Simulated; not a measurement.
# CH2GeTeZn: what the fields show

Input file:

```
crystal:
  periodic: [false, false, false]
  atoms:
    - {symbol: C, position_ang: [-1.616404, -1.956753, 1.901434]}
    - {symbol: Ge, position_ang: [0.057437, -2.948885, 2.398331]}
    - {symbol: Te, position_ang: [-0.382071, -0.482362, 2.951861]}
    - {symbol: Zn, position_ang: [1.280266, -2.517890, 0.066778]}
    - {symbol: H, position_ang: [-2.522152, -2.212550, 2.464455]}
    - {symbol: H, position_ang: [-1.832548, -1.678556, 0.863752]}
basis:
  gaussian:
    orbitals: def2-TZVPD
hamiltonian:
  xc: pbe0
output:
  forces: true
  orbitals: {seedname: orbitals}
```

Run with:

```sh
dft run input.yaml --threads 2 --pin off --max-ram 4350MiB --events-out events.jsonl --progress --plain --runs-dir runs
```

Geometry: PBE0-D3(BJ)/def2-SVP; core potentials replace the inner electrons of Te.

Level of theory: isolated molecule in a Gaussian basis; Kohn-Sham density functional theory, functional PBE0.

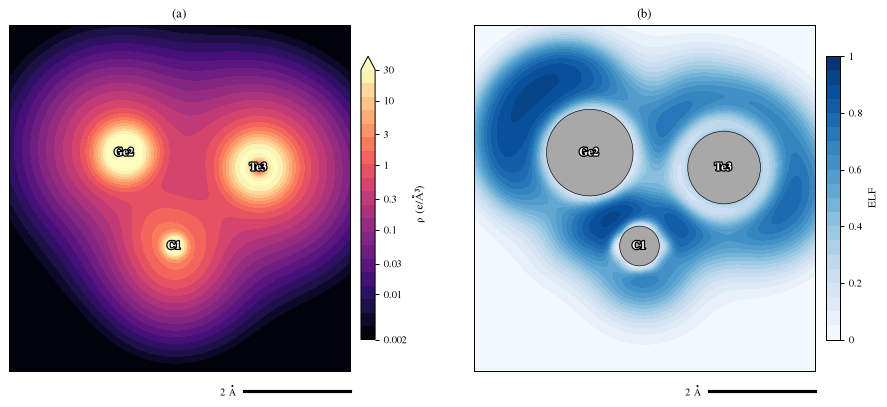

Figure 1. (a) electron density; (b) electron localisation function on the plane of atoms C1, Ge2 and Te3. Grey discs cover the atomic cores in the ELF map.

> Read the bonding off the picture.

Atoms in the plane: C, Ge and Te. C–Ge (2.01 Å): ρ is about 0.77 e/Å³ halfway; the ELF peaks at about 0.90 in the valence shell of C, 0.7 Å from its nucleus, and is about 0.60 at the midpoint. C–Te (2.19 Å): ρ at the midpoint is about 0.7 e/Å³; the ELF peaks at about 0.80 between the atoms: a shared electron pair. Ge–Te (2.57 Å): ρ is about 0.47 e/Å³ halfway; the ELF reaches about 0.55 near the midpoint. The ELF also peaks beside Te3, away from the bonds: lone-pair regions.

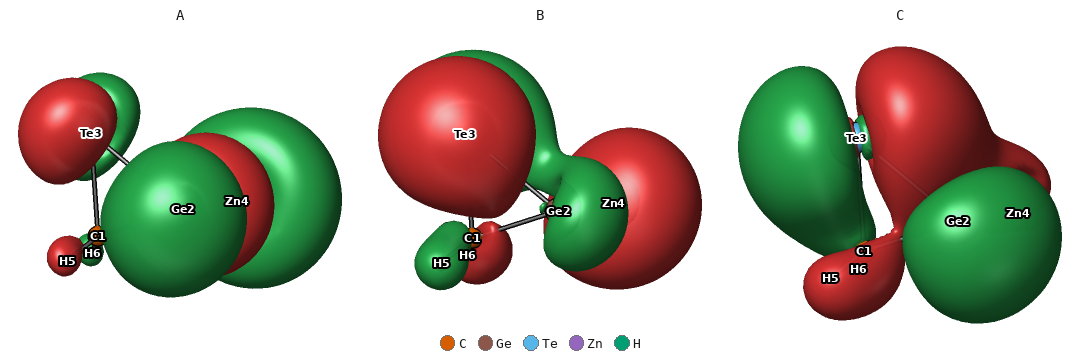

Figure 2. Three frontier orbitals at ±0.06 Å⁻³ᐟ² (green and red are the two phases), in no order.

> Which picture is the HOMO−1, the HOMO and the LUMO?

C is the HOMO−1 (−6.62 eV). It lies mainly on Te3 (about 50 %), Ge2 (about 35 %), Zn4 (about 5 %) and C1 (about 5 %). B is the HOMO (−5.81 eV). By Hirshfeld shares it lies mainly on Te3 (about 65 %), Zn4 (about 20 %) and Ge2 (about 10 %). A is the LUMO (−2.77 eV). By Hirshfeld shares it lies mainly on Ge2 (about 45 %), Zn4 (about 40 %) and Te3 (about 10 %).

> What is the HOMO–LUMO gap?

3.04 eV between the orbital energies.

Run time: the run behind this (6 atoms in its input) needed 25 s (wall time) on 2 threads of Intel Xeon at 2.5 GHz (Skylake/Cascade Lake). The host was shared with other jobs. The program was a development build.
